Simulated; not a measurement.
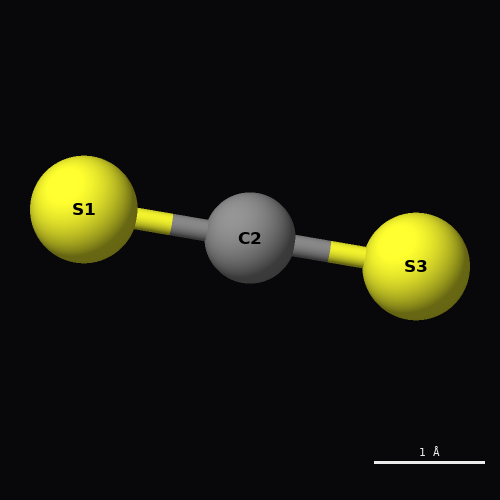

The atoms are numbered. The computed structure is the end point of a PBE0-D4/def2-TZVP optimisation. No frequency run is at hand to confirm it as a minimum.

Q: Describe the coordination of atom 2.

A: C2 has 2 neighbours (S1 at 1.55, S3 at 1.55 Å); the arrangement is linear.

The PBE0-D4/def2-TZVP relaxation behind this (3 atoms in its input) took 2.1 s of wall time on 4 threads of Intel Xeon Platinum 8488C. The host was shared, and the program was a development build.
